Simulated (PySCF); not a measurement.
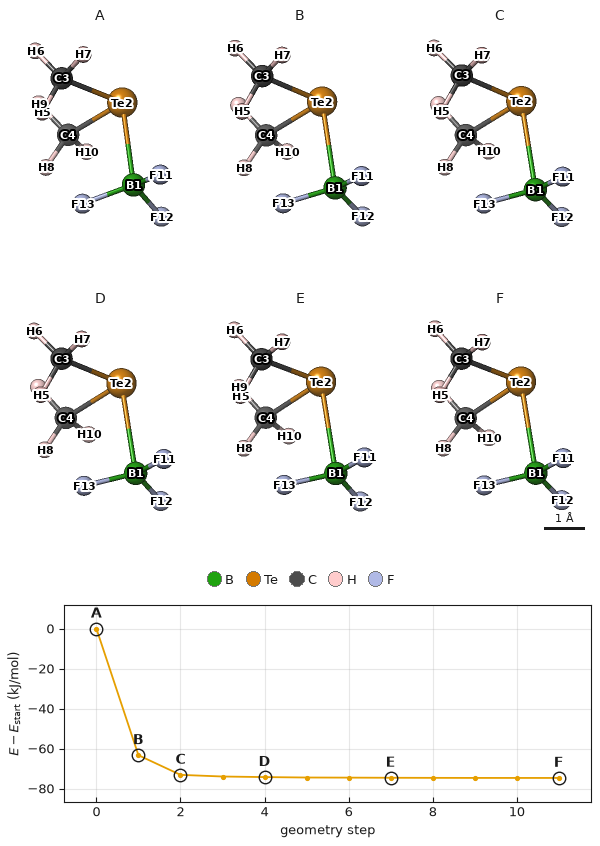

Frames of a relaxation of C₂H₆BF₃Te, marked on the history of the run. The picture is a ball-and-stick view, seen from a free direction.

The start comes from GFN2-xTB. Its atoms were then displaced at random by about 0.03 Å.

These are results of PySCF, PBE0-D3(BJ)/def2-SVP geometry optimisation, gas phase, not measurements. 

Q: Describe the path.

A: The atom that moves furthest after the best rigid fit is H6 (0.16 Å). By element the largest moves are H 0.16 Å, B 0.15 Å, F 0.12 Å, Te 0.11 Å, C 0.11 Å. Some distances before and after: B1–Te2 2.417 → 2.627 Å, Te2–C4 2.037 → 2.142 Å, B1–F12 1.432 → 1.339 Å, B1–F11 1.253 → 1.337 Å. Among the angles between lasting bonds that change: F12–B1–F13 106.9° → 116.8°, H9–C4–H10 101.1° → 110.2°, F11–B1–F13 123.0° → 116.6°. After 11 geometry steps the energy has fallen by 74.7 kJ/mol. From step 0 to 1: C4 moves most (0.10 Å), energy −63.3 kJ/mol. From step 1 to 2: H10 moves most (0.06 Å), energy −9.82 kJ/mol. From step 2 to 4: F atoms move most (0.04 Å), energy −1.12 kJ/mol. From step 4 to 7: H7 moves most (0.07 Å), energy −0.34 kJ/mol. From step 7 to 11: H and F atoms move most (0.06 Å), energy −0.09 kJ/mol.

Run time: the PBE0-D3(BJ)/def2-SVP geometry optimisation behind this (13 atoms in its input) took 1.9 min of wall time on one thread of Arm Neoverse V1, with a peak memory of 0.59 GiB. The host was shared with other jobs, which can slow a run.
